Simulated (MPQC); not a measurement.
# SnF2 (SMILES [F][Sn][F]) at 4 levels

We compute a comparison of 4 runs (HF/STO-3G, HF/3-21G, PBE/3-21G, MP2/STO-3G) of SnF2. 

The results are computed with MPQC 2.3.1.

5 further runs of the same task are left out: 2 that didn't finish, 3 set aside as unsound or not needed.

## 1. The molecule

The species is SnF2 (3 atoms), meant as a singlet with charge 0. As SMILES, `[F][Sn][F]`. Geometry: a GFN2-xTB relaxation, a rough one for these elements and not checked as a minimum.

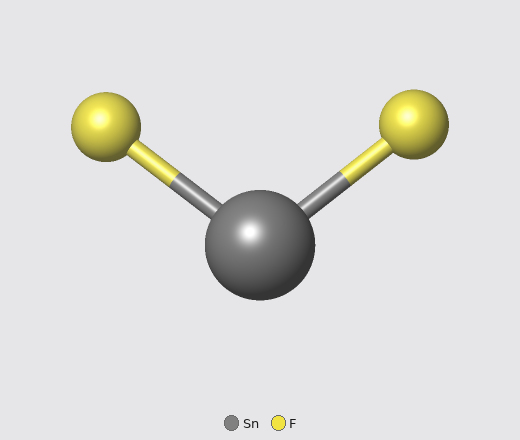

The structure, seen from a chosen angle (tin grey, fluorine yellow).

## 2. Energy and gradient at HF/STO-3G (run 1)

The input, input.in:

```
% emacs should use -*- KeyVal -*- mode
molecule<Molecule>: (
    symmetry = c1
    unit = bohr
    { atoms geometry } = {
        Sn [ 0.00999665 -0.01428633 -1.63489656 ]
        F  [ 3.05816268 -0.04011889 0.83726206 ]
        F  [ -3.06817823 0.05440522 0.79763450 ]
    }
)
basis<GaussianBasisSet>: (
    name = "STO-3G"
    molecule = $:molecule
    basisdir = "."
    puream = yes
)
mpqc: (
    checkpoint = no
    savestate = no
    restart = no
    do_energy = yes
    do_gradient = yes
    optimize = no
    mole<CLHF>: (
        molecule = $:molecule
        basis = $:basis
        total_charge = 0
        memory = 1000000000
        print_evals = yes
        maxiter = 120
        value_accuracy = 1e-08
    )
)
```

The basis set STO-3G is read from a file made from the Basis Set Exchange's data (not shown).

The run is started by

```
$ mpqc input.in > input.out
```

What it wrote:

```text
MPQC: Massively Parallel Quantum Chemistry
[...]
  CLSCF::init: total charge = 0
[...]
  nbasis = 37
[...]
  iter     1 energy = -6156.6272830968 delta = 5.31117e-01
[...]
  LUMO is    35   A =   0.155823
  total scf energy = -6159.3102140355
[...]
Value of the MolecularEnergy: -6159.3102140355
  Gradient of the MolecularEnergy:
      1    0.0004356309
      2   -0.0007127469
      3   -0.0816788175
      4    0.0729540866
      5   -0.0007723835
      6    0.0413383772
      7   -0.0733897176
      8    0.0014851304
      9    0.0403404403
  Function Parameters:
    value_accuracy    = 7.689625e-09 (1.000000e-08) (computed)
[...]
      symmetry = c1
[...]
```

Wall time 0.62 s (1 thread of Arm Neoverse V2, shared host).

## 3. Energy and forces at HF/3-21G (run 2)

The input, mol.in:

```
molecule<Molecule>: (
    symmetry = c1
    unit = bohr
    { atoms geometry } = {
        Sn [ 0.00999665 -0.01428633 -1.63489656 ]
        F  [ 3.05816268 -0.04011889 0.83726206 ]
        F  [ -3.06817823 0.05440522 0.79763450 ]
    }
)
basis<GaussianBasisSet>: (
    name = "3-21G"
    molecule = $:molecule
    basisdir = "."
    puream = yes
)
mpqc: (
    checkpoint = no
    savestate = no
    restart = no
    do_energy = yes
    do_gradient = yes
    optimize = no
    mole<CLHF>: (
        molecule = $:molecule
        basis = $:basis
        total_charge = 0
        memory = 1000000000
        print_evals = yes
        maxiter = 120
        value_accuracy = 1e-08
    )
)
```

The basis set 3-21G is read from a file made from the Basis Set Exchange's data (not shown).

The run is started by

```
$ mpqc mol.in > mol.out
```

What it wrote:

```text
MPQC: Massively Parallel Quantum Chemistry
[...]
  CLSCF::init: total charge = 0
[...]
  nbasis = 49
[...]
  iter     1 energy = -6181.9215723826 delta = 3.57053e-01
[...]
  LUMO is    35   A =  -0.008310
  total scf energy = -6194.1354799274
[...]
Value of the MolecularEnergy: -6194.1354799274
  Gradient of the MolecularEnergy:
      1    0.0003991609
      2   -0.0006515056
      3   -0.0746590107
      4    0.0611295978
      5   -0.0006203037
      6    0.0377492765
      7   -0.0615287587
      8    0.0012718092
      9    0.0369097343
  Function Parameters:
    value_accuracy    = 9.547677e-09 (1.000000e-08) (computed)
[...]
      symmetry = c1
[...]
```

It took 1.1 s on 1 thread of Arm Neoverse V2, shared host.

## 4. Energy and forces at PBE/3-21G (run 3)

The input, job.in:

```
% emacs should use -*- KeyVal -*- mode
molecule<Molecule>: (
  symmetry = c1
  unit = bohr
  { atoms geometry } = {
    Sn [ 0.00999665 -0.01428633 -1.63489656 ]
    F  [ 3.05816268 -0.04011889 0.83726206 ]
    F  [ -3.06817823 0.05440522 0.79763450 ]
  }
)
basis<GaussianBasisSet>: (
  name = "3-21G"
  molecule = $:molecule
  basisdir = "."
  puream = yes
)
mpqc: (
  checkpoint = no
  savestate = no
  restart = no
  do_energy = yes
  do_gradient = yes
  optimize = no
  mole<CLKS>: (
    molecule = $:molecule
    basis = $:basis
    total_charge = 0
    memory = 1000000000
    print_evals = yes
    maxiter = 120
    value_accuracy = 1e-08
    functional<StdDenFunctional>: ( name = "PBE" )
    integrator<RadialAngularIntegrator>: ( grid = xfine )
  )
)
```

The basis set 3-21G is read from a file made from the Basis Set Exchange's data (not shown).

The run is started by

```
$ mpqc -o job.out job.in
```

What it wrote:

```text
MPQC: Massively Parallel Quantum Chemistry
[...]
  CLSCF::init: total charge = 0
[...]
  nbasis = 49
[...]
  WARNING: BeckeIntegrationWeight usually uses the atomic maximum
           probability radius, however this is not available for
[...]
  Integrated electron density error = 0.008421947857
  iter     1 energy = -6185.4826332117 delta = 3.57053e-01
[...]
  Integrated electron density error = 0.000079163146
  iter    19 energy = -6196.7314589029 delta = 2.25196e-07
  Integrated electron density error = 0.000079163140
  iter    20 energy = -6196.7314589030 delta = 5.86352e-08
  Integrated electron density error = 0.000079163136
  iter    21 energy = -6196.7314589029 delta = 1.22909e-08
[...]
  LUMO is    35   A =  -0.116291
  total scf energy = -6196.7314589029
[...]
  Integrated electron density error = 0.000079159468
  Total Gradient:
[...]
Value of the MolecularEnergy: -6196.7314589029
  Gradient of the MolecularEnergy:
      1    0.0002404449
      2   -0.0005944376
      3   -0.0440179139
      4    0.0381572698
      5   -0.0005914767
      6    0.0223854595
      7   -0.0383977146
      8    0.0011859143
      9    0.0216324544
  Closed Shell Kohn-Sham (CLKS) Parameters:
    Function Parameters:
[...]
        symmetry = c1
[...]
```

Run time: 16 s. Hardware: 1 thread of Arm Neoverse V2, shared host.

## 5. A single-point energy at MP2/STO-3G (run 4)

The input, input.in:

```
% emacs should use -*- KeyVal -*- mode
molecule<Molecule>: (
    symmetry = auto
    unit = angstrom
    { atoms geometry } = {
        Sn [ 0.005290 -0.007560 -0.865150 ]
        F  [ 1.618310 -0.021230 0.443060 ]
        F  [ -1.623610 0.028790 0.422090 ]
    }
)
basis<GaussianBasisSet>: (
    name = "STO-3G"
    molecule = $:molecule
    basisdir = "."
    puream = yes
)
mpqc: (
    checkpoint = no
    savestate = no
    restart = no
    do_energy = yes
    do_gradient = no
    optimize = no
    mole<MBPT2>: (
        molecule = $:molecule
        basis = $:basis
        memory = 1000000000
        method = mp
        nfzc = 0
        reference<CLHF>: (
            molecule = $:molecule
            basis = $:basis
            total_charge = 0
            memory = 1000000000
            print_evals = yes
            maxiter = 64
            lindep_tol = 1e-06
        )
    )
)
```

The basis set STO-3G is read from a file made from the Basis Set Exchange's data (not shown).

The run is started by

```
$ mpqc input.in > input.out
```

What it wrote:

```text
MPQC: Massively Parallel Quantum Chemistry
[...]
  CLSCF::init: total charge = 0
[...]
  nbasis = 37
[...]
  iter     1 energy = -6156.6272836936 delta = 5.31025e-01
[...]
  LUMO is    10  A" =   0.155823
  total scf energy = -6159.3102140820
[...]
  MP2 correlation energy [au]:         -0.075945022665
  MP2 energy [au]:                   -6159.386159104673
Value of the MolecularEnergy: -6159.3861591047
[...]
        symmetry = cs
[...]
```

Wall time 0.76 s (1 thread of Arm Neoverse V2, shared host).

## 6. The series

| run | level | integration grid | task | energy (Eh) | HOMO energy (eV) | LUMO energy (eV) | HOMO–LUMO gap (eV) | wall time |
| --- | --- | --- | --- | --- | --- | --- | --- | --- |
| 1 | HF/STO-3G | – | gradient | -6159.310214 | -5.53 | 4.24 | 9.77 | 0.62 s |
| 2 | HF/3-21G | – | gradient | -6194.135480 | -10.47 | -0.23 | 10.25 | 1.1 s |
| 3 | PBE/3-21G | xfine | gradient | -6196.731459 | -6.26 | -3.16 | 3.10 | 16 s |
| 4 | MP2/STO-3G | – | energy | -6159.386159 | -5.53 | 4.24 | 9.77 | 0.76 s |

## 7. What came out

```
                                    quantity           value
                         run 4: total energy  -6159.38616 Eh
  run 4: HOMO energy (Hartree–Fock orbitals)        -5.53 eV
  run 4: LUMO energy (Hartree–Fock orbitals)         4.24 eV
run 4: HOMO–LUMO gap (Hartree–Fock orbitals)         9.77 eV
                   run 4: correlation energy       -75.9 mEh
```

In words: Over runs 1, 2, 3 the HOMO–LUMO gap runs from 3.10 eV (PBE/3-21G) to 10.25 eV (HF/3-21G). Exact exchange widens orbital gaps. In runs 1, 4 the basis is minimal, so the values are rough. In runs 1, 2, 3, 4 relativity is left out where basis or elements ask for it. All runs together took 19 s, the longest 16 s.
